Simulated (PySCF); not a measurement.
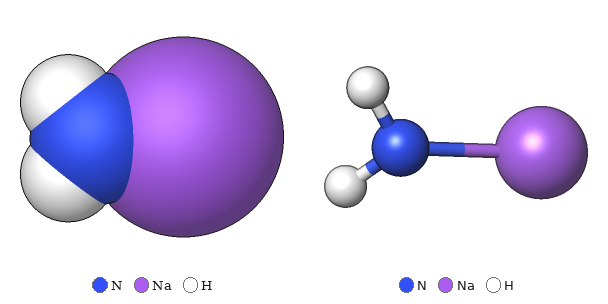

Two views of one molecule.

Computed geometry: PBE0-D3(BJ)/def2-SVP optimisation. No frequency run is at hand to confirm it as a minimum.

**What is the molecular formula?**

H2NNa, 4 atoms: 2 hydrogen, 1 nitrogen and 1 sodium.

**Give a SMILES string for it.**

[NH2][Na]

**How many bonds of each kind are drawn?**

2 N–H, 1 N–Na.

Time and hardware: the PBE0-D3(BJ)/def2-SVP geometry optimisation behind this (4 atoms in its input) took 3.1 s (wall time) on one thread (processor not recorded).
